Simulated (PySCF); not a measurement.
**CH₅AlClN: core binding energies at several levels of theory**

Aim: compute the core binding energies of CH₅AlClN (`C[NH][AlH][Cl]`) at several levels, and see how far they spread and what each costs.

Programs: PySCF 2.14.0, with density-fitted response routines of our own. Each step states its level of theory. These are calculated values for one molecule in the gas phase, unless marked as measured. Atoms are numbered from 0 throughout.

### 1 The starting structure

9 atoms, charge 0, multiplicity 1; geometry from: GFN2-xTB. The atoms were then displaced at random by about 0.01 Å, so the start is not that level's minimum.

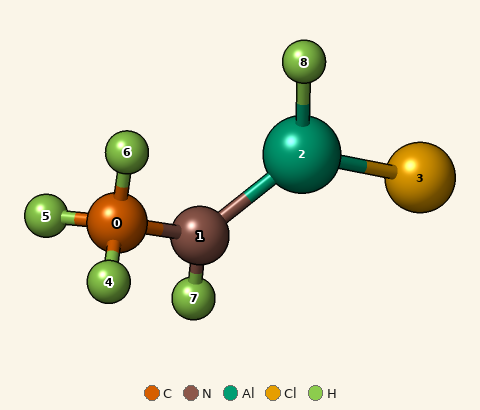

As it starts; carbon orange, nitrogen brown, aluminium teal, chlorine amber, hydrogen green, atoms numbered.

### 2 Geometry optimisation at PBE0-D3(BJ)/def2-SVP

The job: settings as JSON, then the geometry in Å.

```
{"job": {"xc": "PBE0", "basis": "def2-SVP", "d3": "d3bj", "grid": 1, "shake": 0.01, "kind": "geom"}, "charge": 0, "multiplicity": 1}
C     -1.282700    -0.162170    -0.201400
N      0.079650    -0.566870    -0.065500
Al     1.461660     0.491440     0.261690
Cl     3.416810    -0.162660     0.452820
H     -1.948250    -0.609180     0.536990
H     -1.701000    -0.375200    -1.199060
H     -1.336350     0.942070    -0.072670
H      0.176630    -1.563580    -0.185540
H      1.191360     1.988990     0.438930
```

Launch:

```
$ OMP_NUM_THREADS=1 python probes_run.py task.json out
```

One launch serves the whole session: the jobs run in the order shown.

What it wrote:

```text
step   0  E = -797.92030772  max force = 0.020893
step   1  E = -797.92276128  max force = 0.002342
step   2  E = -797.92283952  max force = 0.001229
step   3  E = -797.92287205  max force = 0.000569
step   4  E = -797.92288103  max force = 0.000354
optimisation converged
```

Run time: 13 s. Hardware: 1 thread of Arm Neoverse V1, shared host; peak memory 0.36 GiB.

Along the way:

```csv
step,energy from step 0 (eV),largest force component (eV/Å)
0,0.0000,1.0744
1,-0.0668,0.1204
2,-0.0689,0.0632
3,-0.0698,0.0293
4,-0.0700,0.0182
```

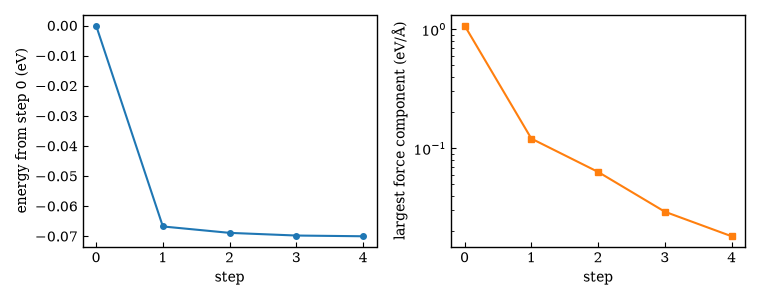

Energy and largest force along the relaxation.

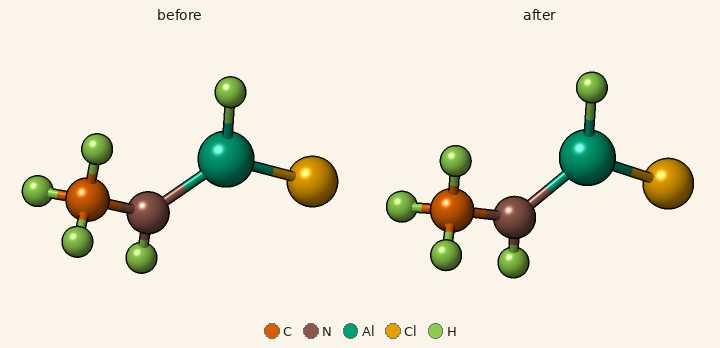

Before and after, at one scale.

Close pairs (by a distance rule), those that changed most:

```csv
bond,before (Å),after (Å),change (Å)
Al2–H8,1.532,1.573,+0.041
Al2–Cl3,2.071,2.107,+0.037
C0–N1,1.428,1.445,+0.017
C0–H4,1.090,1.105,+0.015
C0–H6,1.113,1.102,-0.011
N1–H7,1.009,1.016,+0.007
N1–Al2,1.771,1.767,-0.005
C0–H5,1.103,1.106,+0.003
```

The end geometry stands in the next job.

```
                         at the end point                 value
rotational constants (GHz, main isotopes)  19.420, 1.789, 1.656
                        dipole moment (D)                  2.24
```

### 3 Core-electron binding energies: SCAN, X2C

The job: settings as JSON, then the geometry in Å.

```
{"job": {"kind": "xps"}, "charge": 0, "multiplicity": 1}
C     -1.029569     0.187271     0.168860
N      0.379623    -0.113425     0.272320
Al     1.710347     1.028837     0.484553
Cl     3.661704     0.235423     0.532711
H     -1.628796    -0.301667     0.958247
H     -1.458885    -0.113599    -0.804518
H     -1.196651     1.271776     0.268733
H      0.575493    -1.106778     0.190942
H      1.455127     2.574284     0.631024
```

Method: delta-SCF UKS SCAN, pcX-2 on the ionised atom, pcseg-1 elsewhere, spin-free X2C.

What it wrote:

```text
ground state, core basis on atom 0 (C), 120 functions
  cycle   1  E = -800.17743704  |g| = 5.36e-01
  cycle   2  E = -799.97399648  |g| = 1.01e+00
  cycle   3  E = -800.24276260  |g| = 1.64e-01
  cycle   4  E = -800.25017648  |g| = 4.21e-02
  cycle   5  E = -800.25067406  |g| = 1.32e-02
  cycle   6  E = -800.25072390  |g| = 2.56e-03
  cycle   7  E = -800.25072720  |g| = 1.13e-03
  cycle   8  E = -800.25072468  |g| = 3.42e-04
  E(ground) = -800.28981842 Eh
hole in C 1s of atom 0
  cycle   1  E = -788.97518239  |g| = 1.50e+00
  cycle   2  E = -787.72904604  |g| = 2.09e+00
  cycle   3  E = -789.42281258  |g| = 4.35e-01
  cycle   4  E = -789.47640018  |g| = 3.23e-01
  cycle   5  E = -789.52562889  |g| = 7.70e-02
  cycle   6  E = -789.52796800  |g| = 1.80e-02
  cycle   7  E = -789.52812746  |g| = 8.82e-03
  cycle   8  E = -789.52818567  |g| = 3.83e-03
  cycle   9  E = -789.52819963  |g| = 1.73e-03
  cycle  10  E = -789.52820422  |g| = 4.16e-04
  E(ion) = -789.56603324 Eh   <S^2> = 0.7713   hole on atom = 1.000   binding energy = 291.809 eV
ground state, core basis on atom 1 (N), 120 functions
  cycle   1  E = -800.26590020  |g| = 7.40e-02
  cycle   2  E = -800.26584711  |g| = 2.59e-02
  cycle   3  E = -800.26573771  |g| = 3.45e-02
  cycle   4  E = -800.26598932  |g| = 5.70e-03
  cycle   5  E = -800.26599706  |g| = 6.02e-04
  cycle   6  E = -800.26599786  |g| = 8.17e-05
  E(ground) = -800.30394089 Eh
hole in N 1s of atom 1
  cycle   1  E = -784.69051303  |g| = 1.87e+00
  cycle   2  E = -784.02017611  |g| = 2.09e+00
  cycle   3  E = -785.35282517  |g| = 3.75e-01
  cycle   4  E = -785.39207822  |g| = 1.39e-01
  cycle   5  E = -785.40354674  |g| = 4.97e-02
  cycle   6  E = -785.40521574  |g| = 6.56e-03
  cycle   7  E = -785.40523901  |g| = 2.82e-03
  cycle   8  E = -785.40524255  |g| = 1.21e-03
  cycle   9  E = -785.40524389  |g| = 3.63e-04
  E(ion) = -785.44215742 Eh   <S^2> = 0.7656   hole on atom = 1.000   binding energy = 404.410 eV
ground state, core basis on atom 2 (Al), 131 functions
  cycle   1  E = -800.32406650  |g| = 2.42e-01
  cycle   2  E = -800.32411630  |g| = 4.78e-02
  cycle   3  E = -800.32410419  |g| = 3.77e-02
  cycle   4  E = -800.32435785  |g| = 1.11e-02
  cycle   5  E = -800.32438598  |g| = 2.26e-03
  cycle   6  E = -800.32438579  |g| = 1.77e-04
  E(ground) = -800.32897781 Eh
hole in Al 1s of atom 2
  cycle   1  E = -741.72096083  |g| = 3.97e+00
  cycle   2  E = -741.58573033  |g| = 2.15e+00
  cycle   3  E = -742.16045210  |g| = 9.54e-01
  cycle   4  E = -742.62498833  |g| = 4.38e-01
  cycle   5  E = -742.69455150  |g| = 2.14e-01
  cycle   6  E = -742.71788271  |g| = 6.92e-02
  cycle   7  E = -742.72081291  |g| = 1.79e-02
  cycle   8  E = -742.72103602  |g| = 5.33e-03
  cycle   9  E = -742.72105098  |g| = 1.76e-03
  cycle  10  E = -742.72105403  |g| = 6.72e-04
  cycle  11  E = -742.72105405  |g| = 4.46e-04
  E(ion) = -742.72763746 Eh   <S^2> = 0.7533   hole on atom = 1.000   binding energy = 1567.412 eV
hole in Al 2p of atom 2
  cycle   1  E = -797.05787745  |g| = 1.07e+00
  cycle   2  E = -796.79369455  |g| = 1.11e+00
  cycle   3  E = -797.20001154  |g| = 4.71e-01
  cycle   4  E = -797.32477827  |g| = 1.49e-01
  cycle   5  E = -797.32976893  |g| = 9.12e-02
  cycle   6  E = -797.33421433  |g| = 3.21e-02
  cycle   7  E = -797.33493590  |g| = 6.69e-03
  cycle   8  E = -797.33497276  |g| = 3.00e-03
  cycle   9  E = -797.33498280  |g| = 1.70e-03
  cycle  10  E = -797.33499372  |g| = 1.16e-03
  cycle  11  E = -797.33499884  |g| = 3.85e-04
  E(ion) = -797.34548922 Eh   <S^2> = 0.7644   hole on atom = 1.003   binding energy = 81.185 eV
  2p3/2 = 80.802 eV   2p1/2 = 81.315 eV
ground state, core basis on atom 3 (Cl), 131 functions
  cycle   1  E = -800.43613092  |g| = 4.85e-01
  cycle   2  E = -800.43618911  |g| = 4.80e-02
  cycle   3  E = -800.43582600  |g| = 5.39e-02
  cycle   4  E = -800.43648007  |g| = 1.70e-02
  cycle   5  E = -800.43654110  |g| = 4.28e-03
  cycle   6  E = -800.43654848  |g| = 6.72e-04
  cycle   7  E = -800.43654732  |g| = 1.34e-04
  E(ground) = -800.45884620 Eh
hole in Cl 1s of atom 3
  cycle   1  E = -695.25245586  |g| = 5.47e+00
  cycle   2  E = -695.86458058  |g| = 2.09e+00
  cycle   3  E = -696.29057778  |g| = 6.83e-01
  cycle   4  E = -696.34190136  |g| = 5.32e-01
  cycle   5  E = -696.48125436  |g| = 1.54e-01
  cycle   6  E = -696.49343498  |g| = 2.51e-02
  cycle   7  E = -696.49363291  |g| = 1.27e-02
  cycle   8  E = -696.49370524  |g| = 3.13e-03
  cycle   9  E = -696.49370907  |g| = 1.01e-03
  cycle  10  E = -696.49370940  |g| = 1.46e-04
  E(ion) = -696.52571986 Eh   <S^2> = 0.7519   hole on atom = 1.000   binding energy = 2828.164 eV
hole in Cl 2p of atom 3
  cycle   1  E = -792.38935149  |g| = 1.71e+00
  cycle   2  E = -792.48235091  |g| = 1.19e+00
  cycle   3  E = -792.79588913  |g| = 3.24e-01
  cycle   4  E = -792.81635424  |g| = 2.58e-01
  cycle   5  E = -792.85005772  |g| = 3.76e-02
  cycle   6  E = -792.85082630  |g| = 1.30e-02
  cycle   7  E = -792.85091257  |g| = 4.18e-03
  cycle   8  E = -792.85092119  |g| = 8.50e-04
  cycle   9  E = -792.85092210  |g| = 1.89e-04
  E(ion) = -792.88311611 Eh   <S^2> = 0.7518   hole on atom = 1.001   binding energy = 206.146 eV
  2p3/2 = 205.563 eV   2p1/2 = 207.217 eV
```

It took 22 s on 1 thread of Arm Neoverse V1, shared host; peak memory 0.43 GiB.

The holes in one table. −ε is the ground-state orbital energy:

| hole | stands for | environment | ΔSCF (eV; 2p as the shell's mean) | −ε (eV) | ⟨S²⟩ |
| --- | --- | --- | --- | --- | --- |
| C1s on C0 | C0 | methyl carbon bonded to N | 291.81 | 274.5 | 0.771 |
| N1s on N1 | N1 | nitrogen bonded to C, Al, H | 404.41 | 385.7 | 0.766 |
| Al1s on Al2 | Al2 | aluminium bonded to Cl, N, H | 1567.41 | 1518.6 | 0.753 |
| Al2p on Al2 | Al2 | aluminium bonded to Cl, N, H | 80.97 | 71.1 | 0.764 |
| Cl1s on Cl3 | Cl3 | chlorine bonded to Al | 2828.16 | 2763.2 | 0.752 |
| Cl2p on Cl3 | Cl3 | chlorine bonded to Al | 206.11 | 193.0 | 0.752 |

With the spin-orbit splitting: Al2 2p3/2 80.80, 2p1/2 81.32 eV; Cl3 2p3/2 205.56, 2p1/2 207.22 eV. The table gives each 2p level as the mean over the whole 2p shell (two parts 2p3/2, one part 2p1/2), which differs a little from the single hole in the log.

### 4 X-ray photoelectron lines: B3LYP, X2C

Same as in step 3 but for these lines:

```diff
@@ -1,2 +1,2 @@
-{"job": {"kind": "xps"}, "charge": 0, "multiplicity": 1}
+{"job": {"kind": "xps", "xc": "B3LYP"}, "charge": 0, "multiplicity": 1}
 C     -1.029569     0.187271     0.168860
```

Method: delta-SCF UKS B3LYP, pcX-2 on the ionised atom, pcseg-1 elsewhere, spin-free X2C.

What it wrote:

```text
ground state, core basis on atom 0 (C), 120 functions
  cycle   1  E = -800.25126293  |g| = 4.80e-01
  cycle   2  E = -800.15319446  |g| = 7.95e-01
  cycle   3  E = -800.30869493  |g| = 1.10e-01
  cycle   4  E = -800.31168701  |g| = 2.88e-02
  cycle   5  E = -800.31191607  |g| = 5.51e-03
  cycle   6  E = -800.31192483  |g| = 1.31e-03
  cycle   7  E = -800.31192538  |g| = 3.53e-04
  E(ground) = -800.31068919 Eh
hole in C 1s of atom 0
  cycle   1  E = -789.03877921  |g| = 1.51e+00
  cycle   2  E = -788.46885120  |g| = 1.77e+00
  cycle   3  E = -789.55461730  |g| = 2.68e-01
  cycle   4  E = -789.58288851  |g| = 6.84e-02
  cycle   5  E = -789.58522170  |g| = 2.88e-02
  cycle   6  E = -789.58571365  |g| = 6.19e-03
  cycle   7  E = -789.58573020  |g| = 2.70e-03
  cycle   8  E = -789.58573479  |g| = 1.07e-03
  cycle   9  E = -789.58573636  |g| = 3.28e-04
  E(ion) = -789.58459334 Eh   <S^2> = 0.7603   hole on atom = 1.000   binding energy = 291.872 eV
ground state, core basis on atom 1 (N), 120 functions
  cycle   1  E = -800.32572752  |g| = 5.40e-02
  cycle   2  E = -800.32561984  |g| = 3.04e-02
  cycle   3  E = -800.32563158  |g| = 2.95e-02
  cycle   4  E = -800.32581012  |g| = 1.90e-03
  cycle   5  E = -800.32581053  |g| = 3.27e-04
  E(ground) = -800.32467224 Eh
hole in N 1s of atom 1
  cycle   1  E = -784.75943733  |g| = 1.88e+00
  cycle   2  E = -784.22354827  |g| = 2.04e+00
  cycle   3  E = -785.43672483  |g| = 2.92e-01
  cycle   4  E = -785.46292016  |g| = 8.59e-02
  cycle   5  E = -785.46686893  |g| = 2.78e-02
  cycle   6  E = -785.46735258  |g| = 3.38e-03
  cycle   7  E = -785.46735979  |g| = 1.53e-03
  cycle   8  E = -785.46735985  |g| = 5.83e-04
  cycle   9  E = -785.46736175  |g| = 1.50e-04
  E(ion) = -785.46631010 Eh   <S^2> = 0.7589   hole on atom = 1.000   binding energy = 404.317 eV
ground state, core basis on atom 2 (Al), 131 functions
  cycle   1  E = -800.35867650  |g| = 1.39e-01
  cycle   2  E = -800.35873352  |g| = 3.82e-02
  cycle   3  E = -800.35876581  |g| = 2.80e-02
  cycle   4  E = -800.35890465  |g| = 9.63e-03
  cycle   5  E = -800.35892296  |g| = 1.27e-03
  cycle   6  E = -800.35892419  |g| = 1.10e-04
  E(ground) = -800.35869621 Eh
hole in Al 1s of atom 2
  cycle   1  E = -741.78386292  |g| = 4.02e+00
  cycle   2  E = -741.86597227  |g| = 2.05e+00
  cycle   3  E = -742.39668403  |g| = 8.40e-01
  cycle   4  E = -742.71172977  |g| = 4.20e-01
  cycle   5  E = -742.78250600  |g| = 1.68e-01
  cycle   6  E = -742.79725063  |g| = 3.34e-02
  cycle   7  E = -742.79791599  |g| = 8.10e-03
  cycle   8  E = -742.79795826  |g| = 1.67e-03
  cycle   9  E = -742.79795993  |g| = 6.12e-04
  cycle  10  E = -742.79796036  |g| = 2.31e-04
  E(ion) = -742.79770313 Eh   <S^2> = 0.7524   hole on atom = 1.000   binding energy = 1566.314 eV
hole in Al 2p of atom 2
  cycle   1  E = -797.10099747  |g| = 1.08e+00
  cycle   2  E = -796.99250088  |g| = 9.91e-01
  cycle   3  E = -797.29907889  |g| = 3.67e-01
  cycle   4  E = -797.36911952  |g| = 1.15e-01
  cycle   5  E = -797.37286046  |g| = 6.13e-02
  cycle   6  E = -797.37497482  |g| = 1.04e-02
  cycle   7  E = -797.37505013  |g| = 1.87e-03
  cycle   8  E = -797.37505474  |g| = 9.35e-04
  cycle   9  E = -797.37505789  |g| = 5.35e-04
  cycle  10  E = -797.37505887  |g| = 2.34e-04
  E(ion) = -797.37479157 Eh   <S^2> = 0.7576   hole on atom = 1.003   binding energy = 81.196 eV
  2p3/2 = 80.944 eV   2p1/2 = 81.386 eV
ground state, core basis on atom 3 (Cl), 131 functions
  cycle   1  E = -800.49550849  |g| = 2.63e-01
  cycle   2  E = -800.49559678  |g| = 4.63e-02
  cycle   3  E = -800.49542721  |g| = 4.55e-02
  cycle   4  E = -800.49584472  |g| = 1.35e-02
  cycle   5  E = -800.49588173  |g| = 1.83e-03
  cycle   6  E = -800.49588360  |g| = 1.32e-04
  E(ground) = -800.49479120 Eh
hole in Cl 1s of atom 3
  cycle   1  E = -695.40647980  |g| = 5.52e+00
  cycle   2  E = -696.09914624  |g| = 2.05e+00
  cycle   3  E = -696.54678104  |g| = 5.42e-01
  cycle   4  E = -696.59956788  |g| = 3.26e-01
  cycle   5  E = -696.64610747  |g| = 1.07e-01
  cycle   6  E = -696.65124256  |g| = 7.71e-03
  cycle   7  E = -696.65126433  |g| = 3.97e-03
  cycle   8  E = -696.65127242  |g| = 5.60e-04
  cycle   9  E = -696.65127193  |g| = 1.58e-04
  E(ion) = -696.65020384 Eh   <S^2> = 0.7511   hole on atom = 1.000   binding energy = 2825.755 eV
hole in Cl 2p of atom 3
  cycle   1  E = -792.47338270  |g| = 1.66e+00
  cycle   2  E = -792.64278062  |g| = 1.12e+00
  cycle   3  E = -792.91548376  |g| = 1.84e-01
  cycle   4  E = -792.91533236  |g| = 1.86e-01
  cycle   5  E = -792.93168101  |g| = 1.83e-02
  cycle   6  E = -792.93183957  |g| = 4.32e-03
  cycle   7  E = -792.93184842  |g| = 8.59e-04
  cycle   8  E = -792.93184936  |g| = 2.53e-04
  E(ion) = -792.93088774 Eh   <S^2> = 0.7517   hole on atom = 1.001   binding energy = 205.824 eV
  2p3/2 = 205.212 eV   2p1/2 = 206.860 eV
```

It took 25 s on 1 thread of Arm Neoverse V1, shared host; peak memory 0.47 GiB.

The holes in one table. −ε is the ground-state orbital energy:

| hole | stands for | environment | ΔSCF (eV; 2p as the shell's mean) | −ε (eV) | ⟨S²⟩ |
| --- | --- | --- | --- | --- | --- |
| C1s on C0 | C0 | methyl carbon bonded to N | 291.87 | 277.8 | 0.760 |
| N1s on N1 | N1 | nitrogen bonded to C, Al, H | 404.32 | 389.5 | 0.759 |
| Al1s on Al2 | Al2 | aluminium bonded to Cl, N, H | 1566.31 | 1527.7 | 0.752 |
| Al2p on Al2 | Al2 | aluminium bonded to Cl, N, H | 81.09 | 73.3 | 0.758 |
| Cl1s on Cl3 | Cl3 | chlorine bonded to Al | 2825.76 | 2771.5 | 0.751 |
| Cl2p on Cl3 | Cl3 | chlorine bonded to Al | 205.76 | 195.7 | 0.752 |

With the spin-orbit splitting: Al2 2p3/2 80.94, 2p1/2 81.39 eV; Cl3 2p3/2 205.21, 2p1/2 206.86 eV. The table gives each 2p level as the mean over the whole 2p shell (two parts 2p3/2, one part 2p1/2), which differs a little from the single hole in the log.

### 5 X-ray photoelectron lines: PBE0, X2C

Same as in step 4 but for these lines:

```diff
@@ -1,2 +1,2 @@
-{"job": {"kind": "xps", "xc": "B3LYP"}, "charge": 0, "multiplicity": 1}
+{"job": {"kind": "xps", "xc": "PBE0"}, "charge": 0, "multiplicity": 1}
 C     -1.029569     0.187271     0.168860
```

Method: delta-SCF UKS PBE0, pcX-2 on the ionised atom, pcseg-1 elsewhere, spin-free X2C.

What it wrote:

```text
ground state, core basis on atom 0 (C), 120 functions
  cycle   1  E = -799.83446299  |g| = 4.20e-01
  cycle   2  E = -799.78946901  |g| = 6.09e-01
  cycle   3  E = -799.87983397  |g| = 8.25e-02
  cycle   4  E = -799.88147872  |g| = 2.27e-02
  cycle   5  E = -799.88162128  |g| = 3.87e-03
  cycle   6  E = -799.88162640  |g| = 9.34e-04
  cycle   7  E = -799.88162500  |g| = 2.46e-04
  E(ground) = -799.88069847 Eh
hole in C 1s of atom 0
  cycle   1  E = -788.63112671  |g| = 1.51e+00
  cycle   2  E = -788.26234957  |g| = 1.60e+00
  cycle   3  E = -789.15107421  |g| = 2.49e-01
  cycle   4  E = -789.17561039  |g| = 4.86e-02
  cycle   5  E = -789.17655943  |g| = 2.26e-02
  cycle   6  E = -789.17680491  |g| = 4.88e-03
  cycle   7  E = -789.17681762  |g| = 2.22e-03
  cycle   8  E = -789.17682213  |g| = 1.02e-03
  cycle   9  E = -789.17682387  |g| = 2.83e-04
  E(ion) = -789.17597820 Eh   <S^2> = 0.7635   hole on atom = 1.000   binding energy = 291.290 eV
ground state, core basis on atom 1 (N), 120 functions
  cycle   1  E = -799.89598074  |g| = 7.36e-02
  cycle   2  E = -799.89592657  |g| = 2.66e-02
  cycle   3  E = -799.89587505  |g| = 3.10e-02
  cycle   4  E = -799.89607036  |g| = 2.48e-03
  cycle   5  E = -799.89607237  |g| = 2.84e-04
  E(ground) = -799.89523997 Eh
hole in N 1s of atom 1
  cycle   1  E = -784.34405472  |g| = 1.88e+00
  cycle   2  E = -783.95134305  |g| = 1.92e+00
  cycle   3  E = -785.02732085  |g| = 2.72e-01
  cycle   4  E = -785.05125234  |g| = 6.70e-02
  cycle   5  E = -785.05353835  |g| = 2.21e-02
  cycle   6  E = -785.05384188  |g| = 2.92e-03
  cycle   7  E = -785.05384789  |g| = 1.32e-03
  cycle   8  E = -785.05384844  |g| = 6.05e-04
  cycle   9  E = -785.05384862  |g| = 1.48e-04
  E(ion) = -785.05310110 Eh   <S^2> = 0.7610   hole on atom = 1.000   binding energy = 403.875 eV
ground state, core basis on atom 2 (Al), 131 functions
  cycle   1  E = -799.92901842  |g| = 1.78e-01
  cycle   2  E = -799.92900949  |g| = 3.59e-02
  cycle   3  E = -799.92889345  |g| = 4.01e-02
  cycle   4  E = -799.92923123  |g| = 7.26e-03
  cycle   5  E = -799.92924180  |g| = 7.65e-04
  cycle   6  E = -799.92924121  |g| = 8.46e-05
  E(ground) = -799.92922082 Eh
hole in Al 1s of atom 2
  cycle   1  E = -741.38328729  |g| = 4.02e+00
  cycle   2  E = -741.64344040  |g| = 1.90e+00
  cycle   3  E = -742.09585119  |g| = 7.32e-01
  cycle   4  E = -742.33718705  |g| = 3.53e-01
  cycle   5  E = -742.38931587  |g| = 1.29e-01
  cycle   6  E = -742.39801912  |g| = 2.21e-02
  cycle   7  E = -742.39831011  |g| = 5.09e-03
  cycle   8  E = -742.39832620  |g| = 1.12e-03
  cycle   9  E = -742.39832761  |g| = 5.26e-04
  cycle  10  E = -742.39832869  |g| = 2.69e-04
  E(ion) = -742.39827657 Eh   <S^2> = 0.7527   hole on atom = 1.000   binding energy = 1565.497 eV
hole in Al 2p of atom 2
  cycle   1  E = -796.68234373  |g| = 1.08e+00
  cycle   2  E = -796.65098269  |g| = 8.96e-01
  cycle   3  E = -796.89953684  |g| = 3.16e-01
  cycle   4  E = -796.95197146  |g| = 9.53e-02
  cycle   5  E = -796.95465247  |g| = 4.98e-02
  cycle   6  E = -796.95604641  |g| = 7.46e-03
  cycle   7  E = -796.95608981  |g| = 1.81e-03
  cycle   8  E = -796.95609846  |g| = 1.11e-03
  cycle   9  E = -796.95610304  |g| = 6.73e-04
  cycle  10  E = -796.95610514  |g| = 2.68e-04
  E(ion) = -796.95603909 Eh   <S^2> = 0.7614   hole on atom = 1.003   binding energy = 80.904 eV
  2p3/2 = 80.652 eV   2p1/2 = 81.092 eV
ground state, core basis on atom 3 (Cl), 131 functions
  cycle   1  E = -800.06675815  |g| = 3.24e-01
  cycle   2  E = -800.06684446  |g| = 3.64e-02
  cycle   3  E = -800.06672721  |g| = 3.73e-02
  cycle   4  E = -800.06701288  |g| = 9.61e-03
  cycle   5  E = -800.06703145  |g| = 1.41e-03
  cycle   6  E = -800.06703218  |g| = 1.40e-04
  E(ground) = -800.06604740 Eh
hole in Cl 1s of atom 3
  cycle   1  E = -694.99913248  |g| = 5.51e+00
  cycle   2  E = -695.77689953  |g| = 1.93e+00
  cycle   3  E = -696.17702543  |g| = 4.48e-01
  cycle   4  E = -696.21657668  |g| = 2.44e-01
  cycle   5  E = -696.24256104  |g| = 7.68e-02
  cycle   6  E = -696.24516854  |g| = 5.68e-03
  cycle   7  E = -696.24518008  |g| = 2.61e-03
  cycle   8  E = -696.24518416  |g| = 3.72e-04
  E(ion) = -696.24422812 Eh   <S^2> = 0.7512   hole on atom = 1.000   binding energy = 2825.136 eV
hole in Cl 2p of atom 3
  cycle   1  E = -792.05071854  |g| = 1.65e+00
  cycle   2  E = -792.27149589  |g| = 1.04e+00
  cycle   3  E = -792.49993139  |g| = 1.44e-01
  cycle   4  E = -792.49924023  |g| = 1.49e-01
  cycle   5  E = -792.50973098  |g| = 1.35e-02
  cycle   6  E = -792.50981482  |g| = 3.18e-03
  cycle   7  E = -792.50982041  |g| = 6.55e-04
  cycle   8  E = -792.50982063  |g| = 2.25e-04
  E(ion) = -792.50895733 Eh   <S^2> = 0.7520   hole on atom = 1.001   binding energy = 205.639 eV
  2p3/2 = 205.028 eV   2p1/2 = 206.672 eV
```

It took 24 s on 1 thread of Arm Neoverse V1, shared host; peak memory 0.5 GiB.

Binding energies by hole, beside the orbital energy of the ground state; the difference holds orbital relaxation and, for a density functional, its self-interaction error:

```
       hole  stands for                   environment  ΔSCF (eV; 2p as the shell's mean)  −ε (eV)   ⟨S²⟩
  C1s on C0          C0     methyl carbon bonded to N                             291.29    279.2  0.764
  N1s on N1          N1   nitrogen bonded to C, Al, H                             403.88    391.3  0.761
Al1s on Al2         Al2  aluminium bonded to Cl, N, H                            1565.50   1531.2  0.753
Al2p on Al2         Al2  aluminium bonded to Cl, N, H                              80.80     74.0  0.761
Cl1s on Cl3         Cl3         chlorine bonded to Al                            2825.14   2776.5  0.751
Cl2p on Cl3         Cl3         chlorine bonded to Al                             205.58    197.0  0.752
```

With the spin-orbit splitting: Al2 2p3/2 80.65, 2p1/2 81.09 eV; Cl3 2p3/2 205.03, 2p1/2 206.67 eV. The table gives each 2p level as the mean over the whole 2p shell (two parts 2p3/2, one part 2p1/2), which differs a little from the single hole in the log.

(Continued in part 2 of 3.)
